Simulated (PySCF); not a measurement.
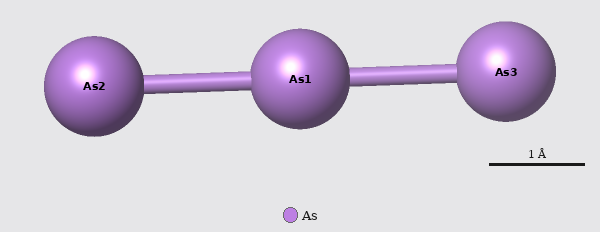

The structure as given in the input (ball-and-stick view, seen at a tilt; atoms are numbered from 1 in the order of the input).

As3 (charge +1): frequency calculation

The run: frequency calculation of As3, charge +1. Method and program: RKS-based PBE0, As def2-TZVP; non-relativistic Hamiltonian; density fitting (PySCF 2.14.0).

The input
```python
from pyscf import gto, scf, dft
mol = gto.M(atom='''
As     0.000000     0.000000     0.000000
As     0.000000    -0.000000     2.172183
As    -0.000000     0.000000    -2.172183''',
    basis={'As': 'def2-TZVP'},
    charge=1, spin=0)
mf = dft.RKS(mol, xc='PBE0')
mf.grids.atom_grid = (75, 302)
aux = {'As': 'def2-universal-JKFIT'}
mf = mf.density_fit(auxbasis=aux)
mf.conv_tol = 1e-09
mf.diis_space = 10
mf.max_cycle = 60
mf.verbose = 4
mf.kernel()
```

The script is an equivalent of the set-up of the self-consistent field. The run itself was carried out by a driver, which started from the orbitals of the step before it where there was one and computed the further properties.

Launched with:
```bash
OMP_NUM_THREADS=4 python axn.py task.json out
```

What the program printed
```
init E= -6706.46686991462
  HOMO = -0.42477856947901  LUMO = -0.385061039387167  gap/eV = 1.08077
cycle= 1 E= -6706.46686991239  delta_E= 2.23e-09  |g|= 7.49e-05  |ddm|= 0.000102
  HOMO = -0.424778498938257  LUMO = -0.385060989375018  gap/eV = 1.08077
cycle= 2 E= -6706.46686987815  delta_E= 3.42e-08  |g|= 0.000293  |ddm|= 0.000399
  HOMO = -0.424778544118864  LUMO = -0.385061023936788  gap/eV = 1.08077
cycle= 3 E= -6706.46686991476  delta_E= -3.66e-08  |g|= 7.34e-06  |ddm|= 0.000319
  HOMO = -0.424778562847877  LUMO = -0.385061038443267  gap/eV = 1.08077
cycle= 4 E= -6706.46686991478  delta_E= -2.46e-11  |g|= 5.33e-07  |ddm|= 7.12e-06
  HOMO = -0.424778554999374  LUMO = -0.385061029691835  gap/eV = 1.08077
Extra cycle  E= -6706.46686991478  delta_E= 2.73e-12  |g|= 7.35e-07  |ddm|= 5.5e-06
converged SCF energy = -6706.46686991478
```

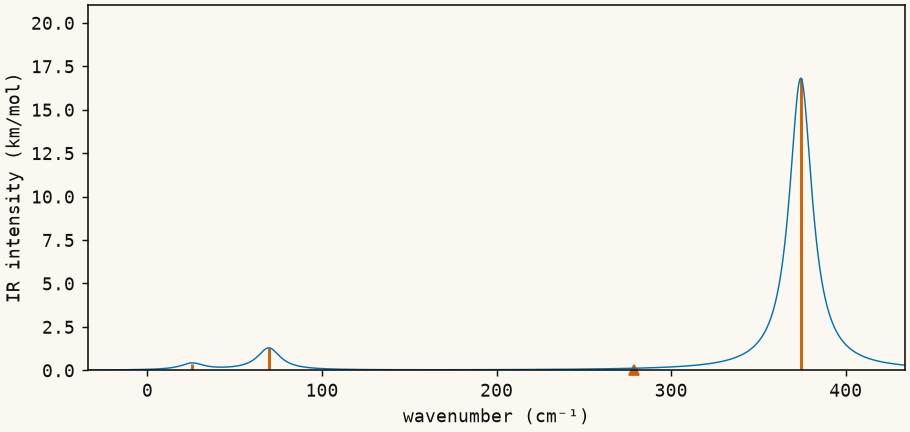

Harmonic infrared spectrum, unscaled: sticks (degenerate modes added up, dark ones marked on the axis) with a Lorentzian envelope of 16 cm⁻¹ full width, scaled to the tallest stick. 4 modes from 26 to 374 cm⁻¹, none imaginary. The strongest line is at 374 cm⁻¹ (16.8 km/mol). All modes, in cm⁻¹ (km/mol): 26 (0.4), 70 (1.3), 278 (0.0), 374 (16.8). The two bends of a linear molecule should be equal; they aren't, because the electronic state found breaks the axial symmetry.

Results in brief

```tsv
quantity	value
outcome	converged
total energy	−6706.466870 hartree
HOMO	−11.56 eV
LUMO	−10.48 eV
zero-point energy	0.001704 hartree
wavenumbers, lowest and highest	26 and 374 cm⁻¹
hardware	4 threads of Arm Neoverse V1, 112 GiB of memory available, shared host
wall time	78 s (CPU time 3.4 min)
peak memory	1.2 GiB
```

Checks after the run noted: the SCF density has lower symmetry than the nuclear frame.
